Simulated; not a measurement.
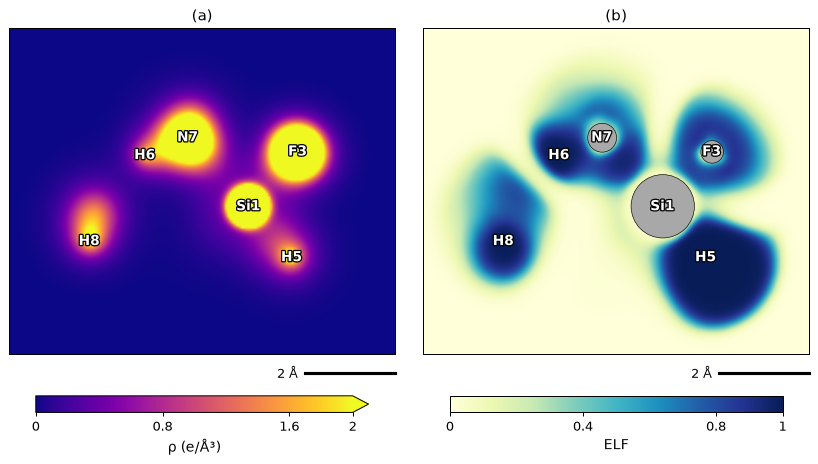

The picture shows: ClF$_{2}$H$_{4}$NSi···H$_{2}$O. (a) total electron density; (b) ELF on the plane of atoms F3, Si1 and N7. Grey discs cover the atomic cores in the ELF map.

These are results of RKS PBE0/6-31G* in the program, not measurements.

```xyz
12

Si   -0.5366    0.9273   -0.8246
Cl    1.5571    0.8928   -1.2179
F    -1.6092    0.3890   -1.9182
F    -0.9930    0.9989    0.7509
H    -0.6707    2.3750   -1.1145
H     0.2788   -1.1349    0.4378
N    -0.3086   -1.0383   -0.4103
H     1.8722   -0.0653    1.6603
O     1.0826   -0.5204    1.9857
H    -1.2166   -1.4634   -0.2262
H     0.1234   -1.5462   -1.1796
H     0.4208    0.1856    2.0565
```

> What does the map show?

- Atoms in the plane: Si, F, H and N.
- Si–F (1.62 Å): ρ at the midpoint is about 1.1 e/Å³; the ELF peaks at about 0.80 in the valence shell of F, 0.6 Å from its nucleus, and is about 0.45 at the midpoint.
- Si–N (2.02 Å): ρ at the midpoint is about 0.63 e/Å³; the ELF peaks at about 0.95 between the atoms: a shared but strongly polarised pair.
- N–H (1.04 Å): ρ at the midpoint is about 2.8 e/Å³; the ELF climbs to about 1 towards the hydrogen, as it does in any bond to H (a covalent bond by its length).
- Si–H (1.48 Å): ρ is about 0.84 e/Å³ halfway; the ELF climbs to about 1 towards the hydrogen.
- The ELF also peaks beside O9 and F3, away from the bonds: lone-pair regions.

The PBE0/6-31G* relaxation behind this (12 atoms in its input) needed 83 s (wall time) on 2 threads of AMD EPYC 7R13 (Zen 3), with a peak memory of 0.28 GiB. The command was `dft run input.yaml --threads 2 --pin off --max-ram 3072MiB --backend cpu --events-out ev --progress --plain --runs-dir out`. The host was shared, so the time is rough. The program was a development build.
